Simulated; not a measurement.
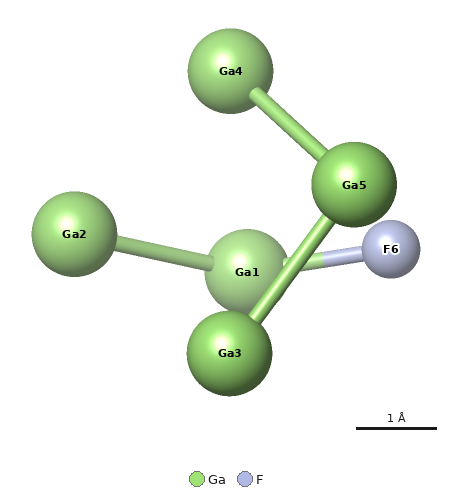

Fig. 1: The input geometry of run A (ball-and-stick view, seen at a tilt; atoms are numbered from 1 in the order of the input). Sticks mark near contacts.

# Ga5F: a changed input and its effect

System: Ga5F, multiplicity 3.
Method of run A: UKS PBE-D4/def2-TZVP.

The geometry comes from this level: PBE-D4/def2-SVP. Text and figures count atoms from 1; the logs count them from 0 in places.

Input file, run A:
```yaml
crystal:
  periodic: [false, false, false]
  atoms:
    - {symbol: Ga, position_ang: [-1.240921, -0.748029, 0.280002]}
    - {symbol: Ga, position_ang: [-1.073178, 1.519891, 1.302519]}
    - {symbol: Ga, position_ang: [1.100182, -0.261059, 1.650999]}
    - {symbol: Ga, position_ang: [-0.517912, 1.262828, -1.461630]}
    - {symbol: Ga, position_ang: [1.656997, -0.124669, -0.922089]}
    - {symbol: F, position_ang: [0.074834, -1.648972, -0.849791]}
basis:
  gaussian: {orbitals: def2-TZVP, initial_orbitals: start.molden}
magnetization: {spin_polarized: true, initial_magnetization: 2}
hamiltonian: {xc: pbe, dispersion: d4}
scf: {omitted_lower_state_checks: [starts]}
output: {orbitals: {seedname: orbitals}}
```

Command:
```bash
dft run in.yaml --threads 4 --pin off --events-out ev --progress --plain --max-ram 4787MiB
```

Hardware: 4 threads of Arm Neoverse V2, 23 GiB of memory available, shared host.

Output (run A):
```
Functional definition: PBE
  parameter kappa = 0.804
  parameter beta = 0.06672455060314922
  exchange = pbe_x(kappa = kappa, mu = beta*pi^2/3)
  correlation = pbe_c(beta = beta)
these checks for a lower state are left out or cut short: starts
1996 factors; their error is unknown
mean field evaluation 1: about -264568.0877 eV, gradient 1.2e1 eV
mean field evaluation 2: about -264568.3741 eV, gradient 3.4e-1 eV
mean field evaluation 4: about -264568.3256 eV, gradient 5.9e-2 eV
mean field evaluation 8: about -264568.3260 eV, gradient 1.3e-2 eV
mean field evaluation 16: about -264568.3260 eV, gradient 1.9e-5 eV
mean field -264568.32600895 eV, -9722.7066499766 hartree, gradient 8.4e-6 eV, S^2 2.006564; 0 other end points of the search recorded, 0 dependent functions left out
reference -264568.32604793 eV, -9722.7066514090 hartree; 83, 81 occupied and 188, 190 virtual orbitals, 1996 factors
Total energy: -264568.69507816 eV, -9722.7202130198 hartree
Checks for a lower state left out: starts
```

The input of run B differs as follows (lines with − go, lines with + come):
```diff
-magnetization: {spin_polarized: true, initial_magnetization: 2}
+total_charge: 1
+magnetization: {spin_polarized: true, initial_magnetization: 1}
```

Predict how the results change.

The two differ by one electron: at this geometry, removing it changes the energy by 5.68 eV. The HOMO goes from −3.53 to −9.02 eV. The LUMO goes from −4.35 to −8.73 eV. Where the LUMO lies below the HOMO, the two belong to different spins, or the levels aren't filled from the bottom. On the same kind of shared host run B took about 0.39 times as long.

Output (run B):
```
Functional definition: PBE
  parameter kappa = 0.804
  parameter beta = 0.06672455060314922
  exchange = pbe_x(kappa = kappa, mu = beta*pi^2/3)
  correlation = pbe_c(beta = beta)
these checks for a lower state are left out or cut short: starts
1996 factors; their error is unknown
mean field evaluation 1: about -264562.4316 eV, gradient 1.2e1 eV
mean field evaluation 2: about -264562.7100 eV, gradient 3.1e-1 eV
mean field evaluation 4: about -264562.6579 eV, gradient 3.8e-2 eV
mean field evaluation 8: about -264562.6579 eV, gradient 2.6e-5 eV
mean field -264562.65790703 eV, -9722.4983510729 hartree, gradient 4.4e-6 eV, S^2 0.753918; 0 other end points of the search recorded, 0 dependent functions left out
reference -264562.65794868 eV, -9722.4983526038 hartree; 82, 81 occupied and 189, 190 virtual orbitals, 1996 factors
Total energy: -264563.01725413 eV, -9722.5115568354 hartree
Checks for a lower state left out: starts
```

The two runs side by side:

| quantity | run A | run B |
| --- | --- | --- |
| outcome | converged | converged |
| total energy (hartree) | −9722.720213 | −9722.511557 |
| HOMO (eV) | −3.53 | −9.02 |
| LUMO (eV) | −4.35 | −8.73 |
| ⟨S²⟩ | 2.007 | 0.754 |
| basis functions | 271 | 271 |
| wall time (shared host) | 27 s | 11 s |
